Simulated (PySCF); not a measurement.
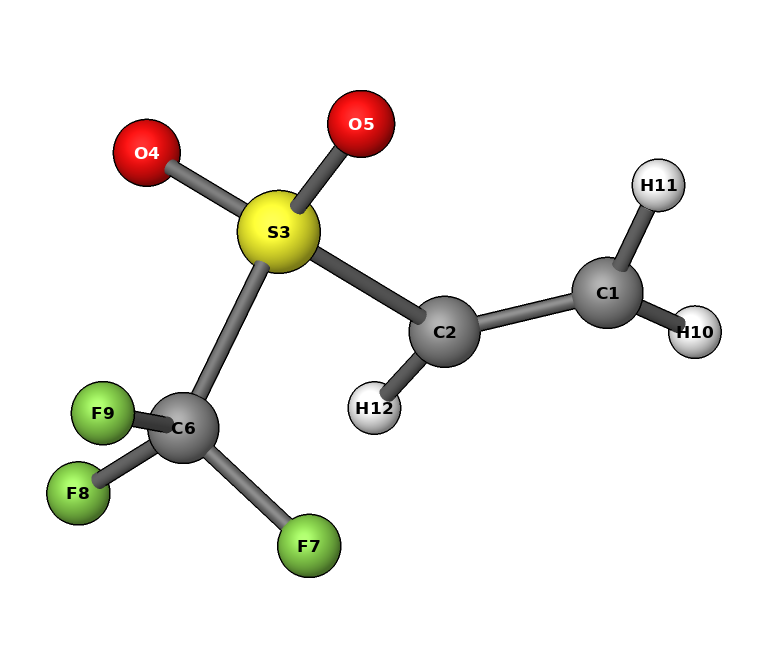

The questions are on isotropic NMR shieldings of the H atoms. Geometry: a frame of a GFN2-xTB molecular-dynamics simulation, not a minimum. Method: GIAO PBE0/pcSseg-1 NMR shielding, non-relativistic, gas phase (PySCF 2.14.0).

Give the isotropic NMR shieldings of the H atoms atom by atom.

| atom | σ (ppm) |
| --- | --- |
| H10 | 24.98 |
| H11 | 24.61 |
| H12 | 24.15 |

The PBE0/pcSseg-1 NMR shielding run behind this (12 atoms in its input) took 65 s on one thread (processor not recorded).
